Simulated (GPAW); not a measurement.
# B chain with a P atom on top of one atom: one junction, four ways to compute it

The conductance of a B chain with a P atom on top of one atom at zero bias, for electrons of each energy, on one geometry (GPAW), by PBE and DZP basis; PBE and SZP basis; PBE and SZ basis; revPBE and DZP basis. SZ, SZP and DZP are atomic-orbital bases of growing size. The atoms stand where they were built, without relaxation. Both spins are treated alike.

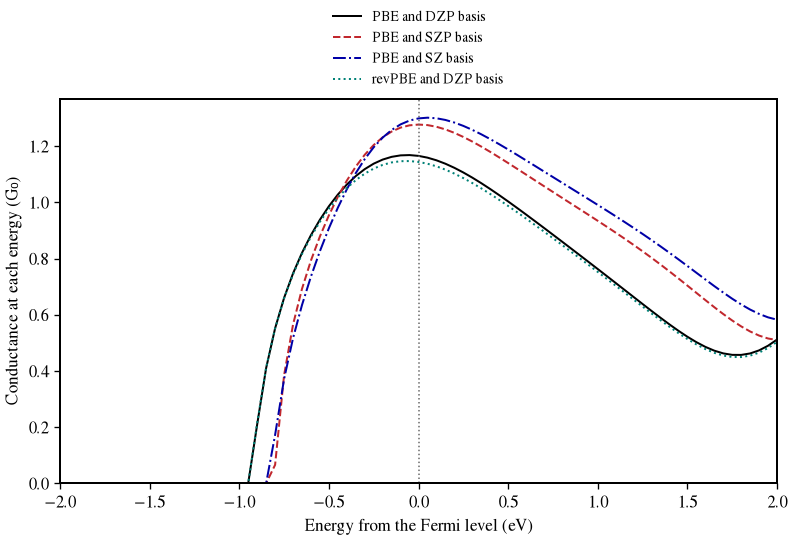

| run | conductance at the Fermi level (G₀ = 2e²/h) |
| --- | --- |
| PBE and DZP basis | 1.17 |
| PBE and SZP basis | 1.28 |
| PBE and SZ basis | 1.30 |
| revPBE and DZP basis | 1.14 |

At the Fermi level the conductances lie within 14 % of each other. Over the whole window the curves differ from the first one by 0.14, 0.17 and 0.01 (root mean square). The largest difference from the first one anywhere in the window is 0.49 G₀.

Measured cost of this study's runs, whether or not they are used above (GPAW, transmission, B13P, 14 atoms, k-mesh 1×1×4, transverse mesh 1×1), all on 1 thread of Arm Neoverse V1, shared host:

| level | basis | wall time |
| --- | --- | --- |
| PBE, LCAO | dzp | 37 s |
| PBE, LCAO | szp(dzp) | 29 s |
| PBE, LCAO | sz(dzp) | 17 s |
| revPBE, LCAO | dzp | 36 s |
